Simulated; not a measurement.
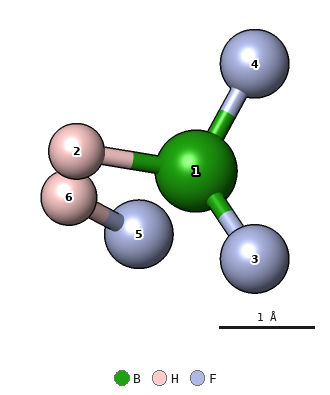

**Figure 1.** The input geometry (ball-and-stick view, seen at a tilt; atoms are numbered from 1 in the order of the input). Bond lengths as drawn: B–F 1.32 Å, B–H 1.34 Å and F–H 1.14 Å.

Molecular dynamics, with input and output: BH$_{2}$F$_{3}$ (part 1 of 3)

System: BH$_{2}$F$_{3}$.
Method: RKS PBE0-D4/def2-SVP.

It belongs to a series of runs on one base structure; here: dynamics from the highest image of the converged band. Figures and captions count atoms from 1; the log counts them from 0 in places.

Input file:
```yaml
crystal:
  periodic: [false, false, false]
  atoms:
    - { symbol: B, position_ang: [0.011021, -0.180257, 0.058432] }
    - { symbol: H, position_ang: [0.013895, 0.193237, 1.346656] }
    - { symbol: F, position_ang: [1.14958, 0.113321, -0.54915] }
    - { symbol: F, position_ang: [-1.147184, 0.069502, -0.531345] }
    - { symbol: F, position_ang: [0.043962, -1.705112, 0.555206] }
    - { symbol: H, position_ang: [0.034627, -0.893292, 1.3506] }
basis:
  gaussian: { orbitals: def2-SVP }
hamiltonian:
  xc: pbe0
  dispersion: d4
md:
  timestep: 0.5
  n_steps: 200
  ensemble: nve
  temperature: 100.0
  initial_velocities: maxwell_boltzmann
  seed: 4419
```

Machine: 1 thread of Arm Neoverse V1, 24 GiB of memory available, shared host.

Launched with:
```bash
dft run input.yaml --threads 1 --pin off --max-ram 2048MiB --backend cpu --events-out ev --progress --plain --runs-dir out
```

Output:
```
Engine: dft, aarch64-unknown-linux-gnu
Functional definition: PBE0
  parameter a = 0.25
  parameter kappa = 0.804
  parameter beta = 0.06672455060314922
  exchange = (1 - a)*pbe_x(kappa = kappa, mu = beta*pi^2/3) + a*exact_x
  correlation = pbe_c(beta = beta)
694 factors; integrals over basis functions are off by at most 4.6e-4 eV
mean field evaluation 1: about -8844.1323 eV, gradient 3.7e1 eV
mean field evaluation 2: about -8842.6677 eV, gradient 4.9e1 eV
mean field evaluation 4: about -8846.0773 eV, gradient 1.1e0 eV
mean field evaluation 8: about -8846.1228 eV, gradient 5.0e-3 eV
mean field -8846.12280959 eV, -325.0890171352 hartree, gradient 5.4e-5 eV, S^2 0.000000; 0 other end points of the search recorded, 0 dependent functions left out
the calculation of the forces begins
reference -8846.12282831 eV, -325.0890178229 hartree; 17, 17 occupied and 49, 49 virtual orbitals, 694 factors
md step     0: t =     0.00 fs  T =   100.0 K  F+E_penalty+E_count = -8846.17104525 eV  E_kin = 0.051704 eV  conserved = -8846.11934125 eV  (23 SCF iters)
these checks for a lower state are left out or cut short: starts, cluster_reference, orbital_swaps, neighbouring_geometries, increment
694 factors; integrals over basis functions are off by at most 4.4e-4 eV
mean field evaluation 16: about -8846.1212 eV, gradient 2.8e-1 eV
mean field -8846.12134357 eV, -325.0889632598 hartree, gradient 9.6e-6 eV, S^2 0.000000; 0 other end points of the search recorded, 0 dependent functions left out
the calculation of the forces begins
reference -8846.12136231 eV, -325.0889639485 hartree; 17, 17 occupied and 49, 49 virtual orbitals, 694 factors
md step     1: t =     0.50 fs  T =    97.2 K  F+E_penalty+E_count = -8846.16957304 eV  E_kin = 0.050252 eV  conserved = -8846.11932059 eV  (29 SCF iters)
[... from here on the SCF iterations and repeated set-up lines of each step are left out, up to the last step ...]
md step     2: t =     1.00 fs  T =    89.3 K  F+E_penalty+E_count = -8846.16542640 eV  E_kin = 0.046150 eV  conserved = -8846.11927622 eV  (30 SCF iters)
md step     3: t =     1.50 fs  T =    77.5 K  F+E_penalty+E_count = -8846.15928454 eV  E_kin = 0.040068 eV  conserved = -8846.11921636 eV  (30 SCF iters)
md step     4: t =     2.00 fs  T =    63.7 K  F+E_penalty+E_count = -8846.15207897 eV  E_kin = 0.032929 eV  conserved = -8846.11915042 eV  (30 SCF iters)
md step     5: t =     2.50 fs  T =    49.8 K  F+E_penalty+E_count = -8846.14484489 eV  E_kin = 0.025757 eV  conserved = -8846.11908789 eV  (23 SCF iters)
md step     6: t =     3.00 fs  T =    37.8 K  F+E_penalty+E_count = -8846.13857391 eV  E_kin = 0.019538 eV  conserved = -8846.11903589 eV  (24 SCF iters)
md step     7: t =     3.50 fs  T =    29.2 K  F+E_penalty+E_count = -8846.13409062 eV  E_kin = 0.015090 eV  conserved = -8846.11900045 eV  (24 SCF iters)
md step     8: t =     4.00 fs  T =    25.1 K  F+E_penalty+E_count = -8846.13195831 eV  E_kin = 0.012973 eV  conserved = -8846.11898493 eV  (24 SCF iters)
md step     9: t =     4.50 fs  T =    26.0 K  F+E_penalty+E_count = -8846.13242435 eV  E_kin = 0.013434 eV  conserved = -8846.11899032 eV  (23 SCF iters)
md step    10: t =     5.00 fs  T =    31.7 K  F+E_penalty+E_count = -8846.13540346 eV  E_kin = 0.016388 eV  conserved = -8846.11901507 eV  (23 SCF iters)
md step    11: t =     5.50 fs  T =    41.5 K  F+E_penalty+E_count = -8846.14049965 eV  E_kin = 0.021443 eV  conserved = -8846.11905673 eV  (30 SCF iters)
md step    12: t =     6.00 fs  T =    54.1 K  F+E_penalty+E_count = -8846.14705760 eV  E_kin = 0.027948 eV  conserved = -8846.11911009 eV  (30 SCF iters)
md step    13: t =     6.50 fs  T =    67.8 K  F+E_penalty+E_count = -8846.15424584 eV  E_kin = 0.035077 eV  conserved = -8846.11916890 eV  (30 SCF iters)
md step    14: t =     7.00 fs  T =    81.1 K  F+E_penalty+E_count = -8846.16116155 eV  E_kin = 0.041936 eV  conserved = -8846.11922584 eV  (30 SCF iters)
md step    15: t =     7.50 fs  T =    92.2 K  F+E_penalty+E_count = -8846.16695264 eV  E_kin = 0.047680 eV  conserved = -8846.11927295 eV  (30 SCF iters)
md step    16: t =     8.00 fs  T =    99.9 K  F+E_penalty+E_count = -8846.17094869 eV  E_kin = 0.051647 eV  conserved = -8846.11930207 eV  (25 SCF iters)
md step    17: t =     8.50 fs  T =   103.4 K  F+E_penalty+E_count = -8846.17279039 eV  E_kin = 0.053484 eV  conserved = -8846.11930638 eV  (28 SCF iters)
md step    18: t =     9.00 fs  T =   103.0 K  F+E_penalty+E_count = -8846.17253901 eV  E_kin = 0.053258 eV  conserved = -8846.11928089 eV  (29 SCF iters)
md step    19: t =     9.50 fs  T =    99.6 K  F+E_penalty+E_count = -8846.17074559 eV  E_kin = 0.051521 eV  conserved = -8846.11922497 eV  (29 SCF iters)
md step    20: t =    10.00 fs  T =    95.4 K  F+E_penalty+E_count = -8846.16844749 eV  E_kin = 0.049303 eV  conserved = -8846.11914434 eV  (29 SCF iters)
md step    21: t =    10.50 fs  T =    92.9 K  F+E_penalty+E_count = -8846.16706056 eV  E_kin = 0.048008 eV  conserved = -8846.11905284 eV  (29 SCF iters)
md step    22: t =    11.00 fs  T =    95.1 K  F+E_penalty+E_count = -8846.16814430 eV  E_kin = 0.049172 eV  conserved = -8846.11897214 eV  (30 SCF iters)
md step    23: t =    11.50 fs  T =   104.7 K  F+E_penalty+E_count = -8846.17305100 eV  E_kin = 0.054123 eV  conserved = -8846.11892756 eV  (30 SCF iters)
md step    24: t =    12.00 fs  T =   123.0 K  F+E_penalty+E_count = -8846.18252921 eV  E_kin = 0.063590 eV  conserved = -8846.11893959 eV  (30 SCF iters)
md step    25: t =    12.50 fs  T =   149.7 K  F+E_penalty+E_count = -8846.19641501 eV  E_kin = 0.077401 eV  conserved = -8846.11901354 eV  (30 SCF iters)
md step    26: t =    13.00 fs  T =   182.6 K  F+E_penalty+E_count = -8846.21356547 eV  E_kin = 0.094432 eV  conserved = -8846.11913301 eV  (29 SCF iters)
md step    27: t =    13.50 fs  T =   218.3 K  F+E_penalty+E_count = -8846.23212634 eV  E_kin = 0.112864 eV  conserved = -8846.11926266 eV  (29 SCF iters)
md step    28: t =    14.00 fs  T =   252.8 K  F+E_penalty+E_count = -8846.25008683 eV  E_kin = 0.130726 eV  conserved = -8846.11936033 eV  (29 SCF iters)
md step    29: t =    14.50 fs  T =   283.4 K  F+E_penalty+E_count = -8846.26593495 eV  E_kin = 0.146542 eV  conserved = -8846.11939292 eV  (28 SCF iters)
md step    30: t =    15.00 fs  T =   309.1 K  F+E_penalty+E_count = -8846.27917157 eV  E_kin = 0.159823 eV  conserved = -8846.11934853 eV  (29 SCF iters)
md step    31: t =    15.50 fs  T =   331.2 K  F+E_penalty+E_count = -8846.29049894 eV  E_kin = 0.171259 eV  conserved = -8846.11923966 eV  (28 SCF iters)
md step    32: t =    16.00 fs  T =   353.0 K  F+E_penalty+E_count = -8846.30162941 eV  E_kin = 0.182531 eV  conserved = -8846.11909820 eV  (28 SCF iters)
md step    33: t =    16.50 fs  T =   378.7 K  F+E_penalty+E_count = -8846.31478664 eV  E_kin = 0.195820 eV  conserved = -8846.11896636 eV  (29 SCF iters)
md step    34: t =    17.00 fs  T =   412.3 K  F+E_penalty+E_count = -8846.33204534 eV  E_kin = 0.213159 eV  conserved = -8846.11888603 eV  (26 SCF iters)
md step    35: t =    17.50 fs  T =   456.0 K  F+E_penalty+E_count = -8846.35467601 eV  E_kin = 0.235787 eV  conserved = -8846.11888949 eV  (29 SCF iters, 3 dispersion substeps)
md step    36: t =    18.00 fs  T =   509.9 K  F+E_penalty+E_count = -8846.38264212 eV  E_kin = 0.263650 eV  conserved = -8846.11899203 eV  (28 SCF iters, 3 dispersion substeps)
md step    37: t =    18.50 fs  T =   570.9 K  F+E_penalty+E_count = -8846.41437803 eV  E_kin = 0.295195 eV  conserved = -8846.11918349 eV  (28 SCF iters, 3 dispersion substeps)
md step    38: t =    19.00 fs  T =   633.5 K  F+E_penalty+E_count = -8846.44697924 eV  E_kin = 0.327561 eV  conserved = -8846.11941837 eV  (28 SCF iters, 3 dispersion substeps)
md step    39: t =    19.50 fs  T =   691.1 K  F+E_penalty+E_count = -8846.47693952 eV  E_kin = 0.357327 eV  conserved = -8846.11961223 eV  (29 SCF iters, 3 dispersion substeps)
md step    40: t =    20.00 fs  T =   738.4 K  F+E_penalty+E_count = -8846.50145821 eV  E_kin = 0.381798 eV  conserved = -8846.11966055 eV  (28 SCF iters, 3 dispersion substeps)
md step    41: t =    20.50 fs  T =   774.6 K  F+E_penalty+E_count = -8846.51997725 eV  E_kin = 0.400477 eV  conserved = -8846.11949989 eV  (28 SCF iters, 3 dispersion substeps)
md step    42: t =    21.00 fs  T =   804.3 K  F+E_penalty+E_count = -8846.53502604 eV  E_kin = 0.415837 eV  conserved = -8846.11918882 eV  (28 SCF iters, 3 dispersion substeps)
md step    43: t =    21.50 fs  T =   836.2 K  F+E_penalty+E_count = -8846.55124749 eV  E_kin = 0.432324 eV  conserved = -8846.11892314 eV  (29 SCF iters, 3 dispersion substeps)
md step    44: t =    22.00 fs  T =   877.3 K  F+E_penalty+E_count = -8846.57250594 eV  E_kin = 0.453596 eV  conserved = -8846.11890981 eV  (29 SCF iters, 3 dispersion substeps)
md step    45: t =    22.50 fs  T =   927.9 K  F+E_penalty+E_count = -8846.59895257 eV  E_kin = 0.479772 eV  conserved = -8846.11918036 eV  (29 SCF iters, 3 dispersion substeps)
md step    46: t =    23.00 fs  T =   980.7 K  F+E_penalty+E_count = -8846.62663746 eV  E_kin = 0.507084 eV  conserved = -8846.11955360 eV  (29 SCF iters, 3 dispersion substeps)
md step    47: t =    23.50 fs  T =  1025.8 K  F+E_penalty+E_count = -8846.65015603 eV  E_kin = 0.530359 eV  conserved = -8846.11979675 eV  (28 SCF iters, 3 dispersion substeps)
md step    48: t =    24.00 fs  T =  1056.5 K  F+E_penalty+E_count = -8846.66606864 eV  E_kin = 0.546268 eV  conserved = -8846.11980032 eV  (28 SCF iters, 3 dispersion substeps)
md step    49: t =    24.50 fs  T =  1073.4 K  F+E_penalty+E_count = -8846.67457668 eV  E_kin = 0.554967 eV  conserved = -8846.11960992 eV  (29 SCF iters, 3 dispersion substeps)
md step    50: t =    25.00 fs  T =  1082.2 K  F+E_penalty+E_count = -8846.67888583 eV  E_kin = 0.559536 eV  conserved = -8846.11934978 eV  (28 SCF iters, 3 dispersion substeps)
md step    51: t =    25.50 fs  T =  1091.1 K  F+E_penalty+E_count = -8846.68329958 eV  E_kin = 0.564157 eV  conserved = -8846.11914217 eV  (28 SCF iters, 3 dispersion substeps)
md step    52: t =    26.00 fs  T =  1106.7 K  F+E_penalty+E_count = -8846.69127346 eV  E_kin = 0.572207 eV  conserved = -8846.11906629 eV  (29 SCF iters, 3 dispersion substeps)
md step    53: t =    26.50 fs  T =  1131.4 K  F+E_penalty+E_count = -8846.70410957 eV  E_kin = 0.584960 eV  conserved = -8846.11915003 eV  (24 SCF iters, 3 dispersion substeps)
md step    54: t =    27.00 fs  T =  1162.6 K  F+E_penalty+E_count = -8846.72048414 eV  E_kin = 0.601115 eV  conserved = -8846.11936956 eV  (29 SCF iters, 3 dispersion substeps)
md step    55: t =    27.50 fs  T =  1193.7 K  F+E_penalty+E_count = -8846.73684195 eV  E_kin = 0.617196 eV  conserved = -8846.11964578 eV  (29 SCF iters, 3 dispersion substeps)
md step    56: t =    28.00 fs  T =  1216.2 K  F+E_penalty+E_count = -8846.74869235 eV  E_kin = 0.628845 eV  conserved = -8846.11984770 eV  (30 SCF iters, 3 dispersion substeps)
md step    57: t =    28.50 fs  T =  1224.0 K  F+E_penalty+E_count = -8846.75268778 eV  E_kin = 0.632856 eV  conserved = -8846.11983216 eV  (29 SCF iters, 3 dispersion substeps)
md step    58: t =    29.00 fs  T =  1217.0 K  F+E_penalty+E_count = -8846.74880139 eV  E_kin = 0.629261 eV  conserved = -8846.11954080 eV  (29 SCF iters, 3 dispersion substeps)
md step    59: t =    29.50 fs  T =  1203.1 K  F+E_penalty+E_count = -8846.74113395 eV  E_kin = 0.622030 eV  conserved = -8846.11910387 eV  (29 SCF iters, 3 dispersion substeps)
md step    60: t =    30.00 fs  T =  1193.5 K  F+E_penalty+E_count = -8846.73592395 eV  E_kin = 0.617103 eV  conserved = -8846.11882055 eV  (30 SCF iters, 3 dispersion substeps)
md step    61: t =    30.50 fs  T =  1196.0 K  F+E_penalty+E_count = -8846.73726277 eV  E_kin = 0.618355 eV  conserved = -8846.11890772 eV  (29 SCF iters, 3 dispersion substeps)
md step    62: t =    31.00 fs  T =  1208.0 K  F+E_penalty+E_count = -8846.74387663 eV  E_kin = 0.624565 eV  conserved = -8846.11931170 eV  (30 SCF iters, 3 dispersion substeps)
md step    63: t =    31.50 fs  T =  1218.9 K  F+E_penalty+E_count = -8846.74996800 eV  E_kin = 0.630232 eV  conserved = -8846.11973618 eV  (30 SCF iters, 3 dispersion substeps)
md step    64: t =    32.00 fs  T =  1217.6 K  F+E_penalty+E_count = -8846.74948665 eV  E_kin = 0.629565 eV  conserved = -8846.11992130 eV  (29 SCF iters, 3 dispersion substeps)
md step    65: t =    32.50 fs  T =  1199.6 K  F+E_penalty+E_count = -8846.74002486 eV  E_kin = 0.620230 eV  conserved = -8846.11979455 eV  (29 SCF iters, 3 dispersion substeps)
md step    66: t =    33.00 fs  T =  1168.9 K  F+E_penalty+E_count = -8846.72383006 eV  E_kin = 0.604355 eV  conserved = -8846.11947532 eV  (29 SCF iters, 3 dispersion substeps)
md step    67: t =    33.50 fs  T =  1135.3 K  F+E_penalty+E_count = -8846.70611886 eV  E_kin = 0.586989 eV  conserved = -8846.11913034 eV  (29 SCF iters, 3 dispersion substeps)
md step    68: t =    34.00 fs  T =  1109.4 K  F+E_penalty+E_count = -8846.69250033 eV  E_kin = 0.573598 eV  conserved = -8846.11890231 eV  (29 SCF iters, 3 dispersion substeps)
md step    69: t =    34.50 fs  T =  1098.4 K  F+E_penalty+E_count = -8846.68676560 eV  E_kin = 0.567913 eV  conserved = -8846.11885308 eV  (28 SCF iters, 3 dispersion substeps)
md step    70: t =    35.00 fs  T =  1103.8 K  F+E_penalty+E_count = -8846.68968721 eV  E_kin = 0.570685 eV  conserved = -8846.11900242 eV  (24 SCF iters, 3 dispersion substeps)
md step    71: t =    35.50 fs  T =  1120.8 K  F+E_penalty+E_count = -8846.69879115 eV  E_kin = 0.579493 eV  conserved = -8846.11929800 eV  (29 SCF iters, 3 dispersion substeps)
md step    72: t =    36.00 fs  T =  1140.4 K  F+E_penalty+E_count = -8846.70925039 eV  E_kin = 0.589632 eV  conserved = -8846.11961811 eV  (29 SCF iters, 3 dispersion substeps)
md step    73: t =    36.50 fs  T =  1152.9 K  F+E_penalty+E_count = -8846.71586737 eV  E_kin = 0.596076 eV  conserved = -8846.11979146 eV  (29 SCF iters, 3 dispersion substeps)
md step    74: t =    37.00 fs  T =  1152.9 K  F+E_penalty+E_count = -8846.71574878 eV  E_kin = 0.596071 eV  conserved = -8846.11967807 eV  (30 SCF iters, 3 dispersion substeps)
md step    75: t =    37.50 fs  T =  1143.2 K  F+E_penalty+E_count = -8846.71037034 eV  E_kin = 0.591067 eV  conserved = -8846.11930298 eV  (30 SCF iters, 3 dispersion substeps)
md step    76: t =    38.00 fs  T =  1133.7 K  F+E_penalty+E_count = -8846.70509416 eV  E_kin = 0.586175 eV  conserved = -8846.11891915 eV  (30 SCF iters, 3 dispersion substeps)
md step    77: t =    38.50 fs  T =  1134.5 K  F+E_penalty+E_count = -8846.70540486 eV  E_kin = 0.586561 eV  conserved = -8846.11884355 eV  (30 SCF iters, 3 dispersion substeps)
md step    78: t =    39.00 fs  T =  1147.3 K  F+E_penalty+E_count = -8846.71234422 eV  E_kin = 0.593188 eV  conserved = -8846.11915602 eV  (29 SCF iters, 3 dispersion substeps)
md step    79: t =    39.50 fs  T =  1163.9 K  F+E_penalty+E_count = -8846.72137134 eV  E_kin = 0.601759 eV  conserved = -8846.11961270 eV  (30 SCF iters, 3 dispersion substeps)
md step    80: t =    40.00 fs  T =  1172.0 K  F+E_penalty+E_count = -8846.72586351 eV  E_kin = 0.605980 eV  conserved = -8846.11988399 eV  (30 SCF iters, 3 dispersion substeps)
md step    81: t =    40.50 fs  T =  1164.5 K  F+E_penalty+E_count = -8846.72191760 eV  E_kin = 0.602089 eV  conserved = -8846.11982816 eV  (30 SCF iters, 3 dispersion substeps)
md step    82: t =    41.00 fs  T =  1143.1 K  F+E_penalty+E_count = -8846.71054979 eV  E_kin = 0.591021 eV  conserved = -8846.11952892 eV  (30 SCF iters, 3 dispersion substeps)
md step    83: t =    41.50 fs  T =  1116.7 K  F+E_penalty+E_count = -8846.69653993 eV  E_kin = 0.577369 eV  conserved = -8846.11917071 eV  (30 SCF iters, 3 dispersion substeps)
md step    84: t =    42.00 fs  T =  1096.1 K  F+E_penalty+E_count = -8846.68562230 eV  E_kin = 0.566703 eV  conserved = -8846.11891943 eV  (30 SCF iters, 3 dispersion substeps)
md step    85: t =    42.50 fs  T =  1088.8 K  F+E_penalty+E_count = -8846.68184902 eV  E_kin = 0.562978 eV  conserved = -8846.11887075 eV  (30 SCF iters, 3 dispersion substeps)
md step    86: t =    43.00 fs  T =  1096.6 K  F+E_penalty+E_count = -8846.68601855 eV  E_kin = 0.566975 eV  conserved = -8846.11904346 eV  (30 SCF iters, 3 dispersion substeps)
md step    87: t =    43.50 fs  T =  1114.0 K  F+E_penalty+E_count = -8846.69535688 eV  E_kin = 0.575974 eV  conserved = -8846.11938280 eV  (24 SCF iters, 3 dispersion substeps)
md step    88: t =    44.00 fs  T =  1130.8 K  F+E_penalty+E_count = -8846.70442714 eV  E_kin = 0.584666 eV  conserved = -8846.11976099 eV  (30 SCF iters, 3 dispersion substeps)
md step    89: t =    44.50 fs  T =  1135.7 K  F+E_penalty+E_count = -8846.70721352 eV  E_kin = 0.587220 eV  conserved = -8846.11999392 eV  (30 SCF iters, 3 dispersion substeps)
md step    90: t =    45.00 fs  T =  1122.0 K  F+E_penalty+E_count = -8846.70002176 eV  E_kin = 0.580109 eV  conserved = -8846.11991238 eV  (29 SCF iters, 3 dispersion substeps)
md step    91: t =    45.50 fs  T =  1091.8 K  F+E_penalty+E_count = -8846.68400888 eV  E_kin = 0.564511 eV  conserved = -8846.11949805 eV  (28 SCF iters, 3 dispersion substeps)
md step    92: t =    46.00 fs  T =  1056.7 K  F+E_penalty+E_count = -8846.66531981 eV  E_kin = 0.546338 eV  conserved = -8846.11898230 eV  (29 SCF iters, 3 dispersion substeps)
md step    93: t =    46.50 fs  T =  1030.5 K  F+E_penalty+E_count = -8846.65156182 eV  E_kin = 0.532834 eV  conserved = -8846.11872761 eV  (29 SCF iters, 3 dispersion substeps)
md step    94: t =    47.00 fs  T =  1020.4 K  F+E_penalty+E_count = -8846.64651744 eV  E_kin = 0.527610 eV  conserved = -8846.11890773 eV  (29 SCF iters, 3 dispersion substeps)
md step    95: t =    47.50 fs  T =  1021.8 K  F+E_penalty+E_count = -8846.64764045 eV  E_kin = 0.528304 eV  conserved = -8846.11933621 eV  (29 SCF iters, 3 dispersion substeps)
md step    96: t =    48.00 fs  T =  1023.2 K  F+E_penalty+E_count = -8846.64870914 eV  E_kin = 0.529044 eV  conserved = -8846.11966487 eV  (30 SCF iters, 3 dispersion substeps)
md step    97: t =    48.50 fs  T =  1015.8 K  F+E_penalty+E_count = -8846.64489150 eV  E_kin = 0.525196 eV  conserved = -8846.11969581 eV  (30 SCF iters, 3 dispersion substeps)
md step    98: t =    49.00 fs  T =   998.6 K  F+E_penalty+E_count = -8846.63579535 eV  E_kin = 0.516326 eV  conserved = -8846.11946897 eV  (30 SCF iters, 3 dispersion substeps)
md step    99: t =    49.50 fs  T =   978.4 K  F+E_penalty+E_count = -8846.62500073 eV  E_kin = 0.505848 eV  conserved = -8846.11915261 eV  (30 SCF iters, 3 dispersion substeps)
md step   100: t =    50.00 fs  T =   964.4 K  F+E_penalty+E_count = -8846.61753747 eV  E_kin = 0.498626 eV  conserved = -8846.11891151 eV  (30 SCF iters, 3 dispersion substeps)
md step   101: t =    50.50 fs  T =   964.0 K  F+E_penalty+E_count = -8846.61728094 eV  E_kin = 0.498435 eV  conserved = -8846.11884566 eV  (30 SCF iters, 3 dispersion substeps)
md step   102: t =    51.00 fs  T =   979.3 K  F+E_penalty+E_count = -8846.62530512 eV  E_kin = 0.506323 eV  conserved = -8846.11898225 eV  (30 SCF iters, 3 dispersion substeps)
md step   103: t =    51.50 fs  T =  1006.0 K  F+E_penalty+E_count = -8846.63941017 eV  E_kin = 0.520137 eV  conserved = -8846.11927287 eV  (30 SCF iters, 3 dispersion substeps)
md step   104: t =    52.00 fs  T =  1035.2 K  F+E_penalty+E_count = -8846.65483578 eV  E_kin = 0.535214 eV  conserved = -8846.11962173 eV  (24 SCF iters, 3 dispersion substeps)
md step   105: t =    52.50 fs  T =  1056.3 K  F+E_penalty+E_count = -8846.66602283 eV  E_kin = 0.546169 eV  conserved = -8846.11985348 eV  (30 SCF iters, 3 dispersion substeps)
```

Time and hardware: the PBE0-D4/def2-SVP dynamics run behind this (6 atoms in its input) took 5.6 min of wall time on one thread of Arm Neoverse V1. The machine was shared with other jobs. The program was a development build.
